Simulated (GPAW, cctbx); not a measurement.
# Structure factors of LiTaO₃ by PBE, LDA, RPBE and r²SCAN

LiTaO₃ (space group R3c, No. 161), a = 5.207 Å and c = 13.917 Å. The same cell was run with PBE, LDA, RPBE and r²SCAN in GPAW, and the bars show how far three structure factors of the conventional cell lie from those by PBE. The cell and the atoms were relaxed with PBE first. Core electrons are frozen as in free atoms, for r²SCAN as in those by PBE.

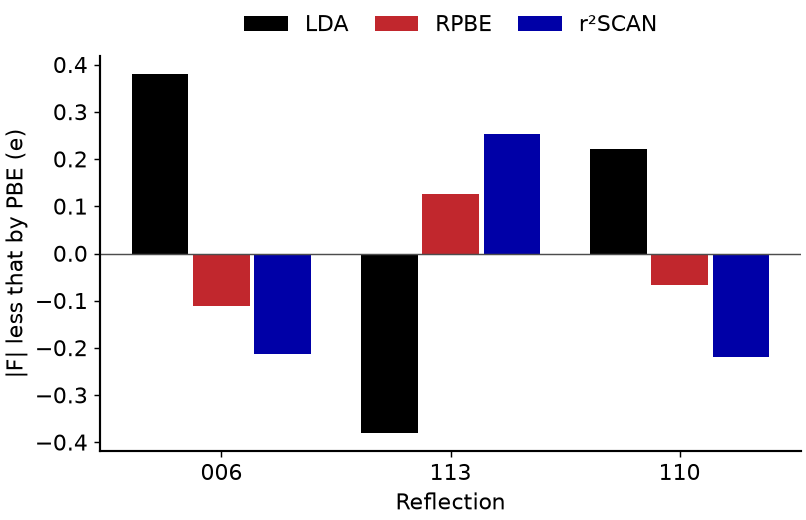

```
functional  F(006) (e)  F(113) (e)  F(110) (e)
       PBE     271.880      78.724     332.327
       LDA     272.261      78.344     332.548
      RPBE     271.769      78.850     332.260
    r²SCAN     271.668      78.977     332.107
```

The largest difference is 0.381 e, by LDA on 006. For comparison, bonding itself changes |F| of 006 by −4.795 e with PBE, so the choice of functional is a small correction to it.

Values given without a source come from calculations.

What the underlying runs cost (LiTaO3), on shared hosts:

| program | run | level | atoms | k-mesh | cutoff | hardware | runs | wall time |
| --- | --- | --- | --- | --- | --- | --- | --- | --- |
| GPAW | SCF and density | PBE | 10 | 5×5×5 | 550 eV | 8 MPI ranks of Arm Neoverse V2 | 1 | 15 s |
| cctbx | structure factors | – | – | – | – | 1 thread of Arm Neoverse V2 | 3 | 0.24 to 0.26 s each |
| GPAW | SCF and density | LDA | 10 | 5×5×5 | 550 eV | 8 MPI ranks of Arm Neoverse V2 | 1 | 14 s |
| GPAW | SCF and density | RPBE | 10 | 5×5×5 | 550 eV | 8 MPI ranks of Arm Neoverse V2 | 1 | 15 s |
| GPAW | SCF and density | r2SCAN | 10 | 5×5×5 | 550 eV | 8 MPI ranks of Arm Neoverse V2 | 1 | 29 s |

Each time is that of one step. Some steps read the files of earlier runs, which need not all be listed here.
